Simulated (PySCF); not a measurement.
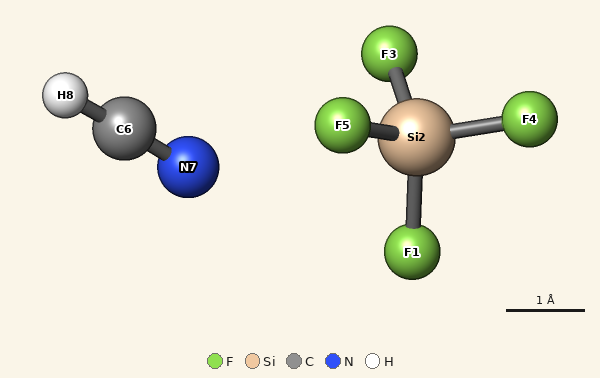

The starting structure (ball-and-stick view, seen at a tilt; atoms are numbered from 1 in the order of the input).

**Geometry relaxation of CHF$_{4}$NSi**

- system: CHF$_{4}$NSi, SMILES F[Si](F)(F)F.C#N
- method: PBE0-D3(BJ)/def2-SVPD geometry optimisation, gas phase (PySCF 2.14.0)

**Input**
```
{"job": {"xc": "PBE0", "basis": "def2-SVPD", "d3": "d3bj", "grid": 2, "kind": "geom", "shake": 0.01}, "charge": 0, "multiplicity": 1, "parts": [{"atoms": "0-4", "charge": 0, "multiplicity": 1}, {"atoms": "5-7", "charge": 0, "multiplicity": 1}]}
F      1.607347     0.198283    -0.238373
Si     0.047739     0.009572    -0.023042
F     -0.773321     1.338513    -0.231212
F     -0.139013    -0.467204     1.452644
F     -0.502113    -1.114056    -0.979817
C     -0.402334     0.457417    -3.773547
N      0.315525     0.895377    -2.996107
H     -1.036016     0.043792    -4.498367
```

The first line tells a small driver script what to run in PySCF; the rest is the geometry in Å.

Command:
```bash
OMP_NUM_THREADS=1 python <driver script> task.json out
```

**The program's output**
```
step   0  E = -781.48703109  max force = 0.027399
step   1  E = -781.48949582  max force = 0.002970
step   2  E = -781.48962564  max force = 0.000852
step   3  E = -781.48990166  max force = 0.004114
step   4  E = -781.49023115  max force = 0.007124
step   5  E = -781.49016089  max force = 0.013070
step   6  E = -781.49135810  max force = 0.008730
step   7  E = -781.49191262  max force = 0.005745
step   8  E = -781.49210090  max force = 0.001844
step   9  E = -781.49222160  max force = 0.002038
step  10  E = -781.49225140  max force = 0.000735
step  11  E = -781.49226090  max force = 0.000270
optimisation converged
```

**Trajectory as extended XYZ (Å, eV, eV/Å), 12 frames, from step=0 to step=11**
```
8
Properties=species:S:1:pos:R:3:forces:R:3 step=0 energy=-21265.34527
F     1.6074    0.1983   -0.2384    0.1899   0.1410  -0.0989
Si    0.0477    0.0096   -0.0230    0.6825   0.3435  -0.7543
F    -0.7733    1.3385   -0.2312   -0.2657   0.5580  -0.0395
F    -0.1390   -0.4672    1.4526   -0.2852  -0.4380   1.4089
F    -0.5021   -1.1141   -0.9798   -0.3246  -0.6106  -0.4645
C    -0.4023    0.4574   -3.7736    0.3157   0.1641   0.1785
N     0.3155    0.8954   -2.9961    0.5017   0.3324   0.6395
H    -1.0360    0.0438   -4.4984   -0.8143  -0.4904  -0.8697
8
Properties=species:S:1:pos:R:3:forces:R:3 step=1 energy=-21265.41234
F     1.6354    0.2895   -0.1661    0.0255  -0.0619   0.0008
Si    0.0831    0.0567    0.0787   -0.0623   0.0519  -0.0338
F    -0.7163    1.4175   -0.1247   -0.0331  -0.0255  -0.0226
F    -0.1378   -0.4231    1.5856    0.0408   0.0002   0.0123
F    -0.4894   -1.0900   -0.8699    0.0285   0.0414   0.0146
C    -0.4352    0.4035   -3.8759   -0.0851  -0.0721  -0.1527
N     0.2684    0.8357   -3.0731    0.0235   0.0121   0.1152
H    -1.0931   -0.0125   -4.6260    0.0622   0.0539   0.0662
8
Properties=species:S:1:pos:R:3:forces:R:3 step=2 energy=-21265.41587
F     1.6355    0.2821   -0.1751    0.0177  -0.0237   0.0046
Si    0.0817    0.0607    0.0730   -0.0212   0.0292  -0.0438
F    -0.7217    1.4183   -0.1353   -0.0151  -0.0198   0.0009
F    -0.1299   -0.4160    1.5824    0.0199   0.0152   0.0121
F    -0.4911   -1.0882   -0.8711   -0.0043  -0.0001   0.0074
C    -0.4339    0.4022   -3.8724    0.0273   0.0064  -0.0015
N     0.2543    0.8202   -3.0481   -0.0333  -0.0239   0.0288
H    -1.0800    0.0004   -4.6368    0.0091   0.0167  -0.0085
8
Properties=species:S:1:pos:R:3:forces:R:3 step=3 energy=-21265.42338
F     1.6341    0.2610   -0.2105   -0.0082   0.0548  -0.0030
Si    0.0776    0.0684    0.0506    0.0721  -0.0250  -0.0650
F    -0.7392    1.4155   -0.1683    0.0116   0.0233   0.0433
F    -0.1018   -0.3815    1.5731   -0.0260   0.0269   0.0217
F    -0.5062   -1.0964   -0.8644   -0.0606  -0.0914   0.0200
C    -0.4265    0.4017   -3.8594    0.1245   0.0873   0.2116
N     0.1976    0.7611   -2.9591   -0.0757  -0.0572  -0.1091
H    -1.0246    0.0539   -4.6826   -0.0378  -0.0187  -0.1195
8
Properties=species:S:1:pos:R:3:forces:R:3 step=4 energy=-21265.43235
F     1.6267    0.2388   -0.2667   -0.0248   0.1099  -0.0251
Si    0.0707    0.0727    0.0230    0.1299  -0.0724  -0.0860
F    -0.7656    1.4060   -0.2044    0.0211   0.0739   0.0798
F    -0.0579   -0.3246    1.5665   -0.0533   0.0238   0.0305
F    -0.5366   -1.1269   -0.8289   -0.0982  -0.1562   0.0572
C    -0.4140    0.4052   -3.8455    0.1296   0.0964   0.3664
N     0.1108    0.6701   -2.8539   -0.0625  -0.0562  -0.2238
H    -0.9341    0.1422   -4.7472   -0.0418  -0.0192  -0.1990
8
Properties=species:S:1:pos:R:3:forces:R:3 step=5 energy=-21265.43044
F     1.5702    0.1582   -0.4912   -0.0814   0.2329  -0.2464
Si    0.0326    0.0747   -0.0698    0.0914  -0.3662  -0.0274
F    -0.8763    1.3615   -0.2908    0.0625   0.2756   0.0900
F     0.1251   -0.1072    1.5209   -0.1328   0.0395   0.0849
F    -0.6575   -1.2490   -0.6230   -0.1299  -0.3248   0.2433
C    -0.3603    0.4253   -3.7961   -0.1691  -0.1707   0.6721
N    -0.2615    0.3014   -2.6558    0.3073   0.2409  -0.4400
H    -0.5295    0.5073   -4.8487    0.0518   0.0728  -0.3766
8
Properties=species:S:1:pos:R:3:forces:R:3 step=6 energy=-21265.46302
F     1.5737    0.1874   -0.4301   -0.0478   0.1246  -0.0493
Si    0.0356    0.0624   -0.0276    0.1901  -0.1179  -0.0718
F    -0.8451    1.3689   -0.2523    0.0159   0.1267   0.0805
F     0.0594   -0.1840    1.5554   -0.0824   0.0151   0.0522
F    -0.6348   -1.2321   -0.6694   -0.1013  -0.1401   0.0496
C    -0.3738    0.4247   -3.8232    0.0167  -0.0043   0.4489
N    -0.0716    0.4721   -2.7133    0.0012  -0.0305  -0.2649
H    -0.7028    0.3587   -4.8420    0.0076   0.0264  -0.2452
8
Properties=species:S:1:pos:R:3:forces:R:3 step=7 energy=-21265.47811
F     1.5312    0.1616   -0.5218   -0.0532   0.1096  -0.0186
Si    0.0105    0.0537   -0.0480    0.1643  -0.1309  -0.0055
F    -0.8859    1.3544   -0.2576    0.0257   0.0942  -0.0005
F     0.1155   -0.1146    1.5441   -0.0494   0.0059   0.0285
F    -0.6895   -1.2799   -0.5706   -0.0762  -0.0706   0.0166
C    -0.3516    0.4326   -3.8141   -0.0514  -0.0640   0.2954
N    -0.1566    0.3662   -2.6827    0.0068   0.0130  -0.1364
H    -0.5758    0.4731   -4.8637    0.0334   0.0428  -0.1795
8
Properties=species:S:1:pos:R:3:forces:R:3 step=8 energy=-21265.48323
F     1.4930    0.1417   -0.6056   -0.0410   0.0637  -0.0237
Si   -0.0065    0.0407   -0.0655    0.0148  -0.0677   0.0948
F    -0.9067    1.3429   -0.2732    0.0452   0.0140  -0.0513
F     0.1648   -0.0505    1.5295   -0.0134  -0.0348  -0.0125
F    -0.7341   -1.3202   -0.4746   -0.0091   0.0349  -0.0187
C    -0.3419    0.4353   -3.8029   -0.0665  -0.0419  -0.0303
N    -0.2614    0.2645   -2.6699    0.0370   0.0151   0.0476
H    -0.4379    0.5844   -4.8664    0.0330   0.0167  -0.0059
8
Properties=species:S:1:pos:R:3:forces:R:3 step=9 energy=-21265.48651
F     1.5041    0.1685   -0.5775    0.0018   0.0177   0.0343
Si    0.0028    0.0445   -0.0513   -0.0438  -0.0116   0.0096
F    -0.8821    1.3572   -0.2600    0.0274  -0.0041  -0.0098
F     0.1382   -0.0874    1.5437    0.0151  -0.0262  -0.0483
F    -0.7251   -1.2989   -0.5151    0.0117   0.0240   0.0333
C    -0.3534    0.4265   -3.8083   -0.0202  -0.0069  -0.1048
N    -0.2206    0.2949   -2.6748   -0.0112   0.0077   0.0199
H    -0.4836    0.5453   -4.8737    0.0193  -0.0004   0.0658
8
Properties=species:S:1:pos:R:3:forces:R:3 step=10 energy=-21265.48732
F     1.5072    0.1739   -0.5661    0.0022   0.0046  -0.0017
Si    0.0044    0.0447   -0.0466   -0.0378   0.0032   0.0131
F    -0.8739    1.3614   -0.2562    0.0172  -0.0115  -0.0005
F     0.1366   -0.0976    1.5470    0.0083  -0.0104  -0.0124
F    -0.7246   -1.2960   -0.5146    0.0088   0.0172   0.0098
C    -0.3572    0.4246   -3.8135   -0.0005  -0.0017  -0.0315
N    -0.2252    0.2990   -2.6791   -0.0032  -0.0011   0.0130
H    -0.4823    0.5416   -4.8783    0.0051  -0.0002   0.0101
8
Properties=species:S:1:pos:R:3:forces:R:3 step=11 energy=-21265.48758
F     1.5028    0.1760   -0.5691    0.0025  -0.0021  -0.0087
Si    0.0022    0.0452   -0.0437   -0.0132   0.0036   0.0139
F    -0.8718    1.3645   -0.2516    0.0045  -0.0109  -0.0001
F     0.1418   -0.1006    1.5486    0.0025  -0.0007   0.0007
F    -0.7302   -1.2944   -0.5079    0.0006   0.0097  -0.0015
C    -0.3569    0.4229   -3.8163    0.0089   0.0011  -0.0033
N    -0.2347    0.2930   -2.6811   -0.0051   0.0025   0.0046
H    -0.4702    0.5466   -4.8812   -0.0008  -0.0033  -0.0056
```

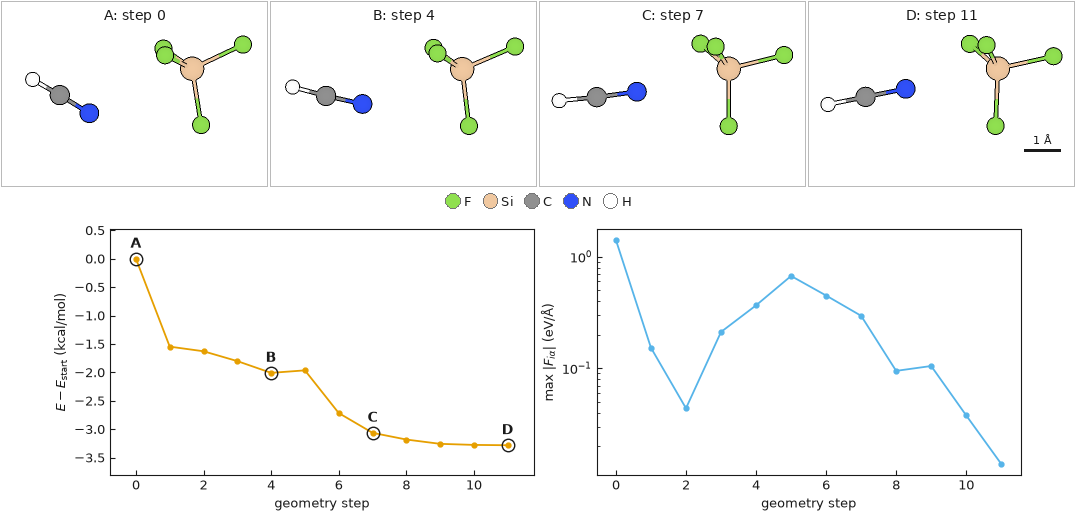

Frames of the relaxation (ball-and-stick view, seen at a tilt) above the curves, on which the letters mark them (steps are counted from 0).

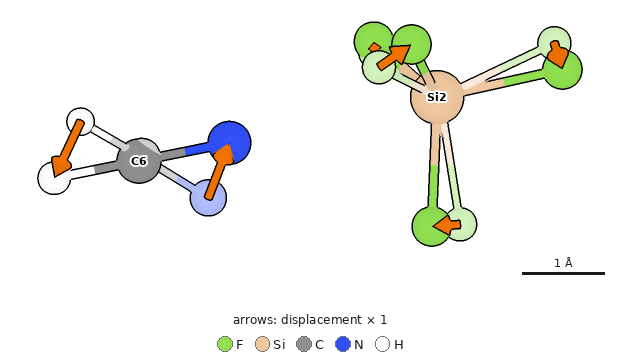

Start (faint) and end (solid) with the displacements as orange arrows, at true length (ball-and-stick view, seen at a tilt). The two geometries are laid on each other by the best rigid fit. The atom that moves furthest after the best rigid fit is H8 (0.88 Å). By element the largest moves are H 0.88 Å, N 0.85 Å, F 0.50 Å, C 0.06 Å, Si 0.04 Å. Among the contacts that change: Si2–F4 1.562 → 1.605 Å, C6–H8 1.048 → 1.078 Å, Si2–F5 1.575 → 1.596 Å, Si2–F3 1.576 → 1.596 Å. Among the angles that change: F3–Si2–F4 108.7° → 104.6°, F4–Si2–F5 108.3° → 104.6°, F1–Si2–F5 110.2° → 113.9°. Over 11 geometry steps the energy falls by 3.28 kcal/mol. Largest force component: 1.4 eV/Å at the start, 0.014 eV/Å at the end. (Atoms are counted from 1 in the order of the input.)

**Key numbers**

```tsv
quantity	value
outcome	converged
total energy	−781.492261 hartree
dipole moment	5.05 D
point group	C3v
hardware	1 CPU thread, shared host
wall time	74 s
peak memory	0.78 GiB
```

Hardware used: one thread of AMD EPYC 9R45. The machine was shared with other jobs.
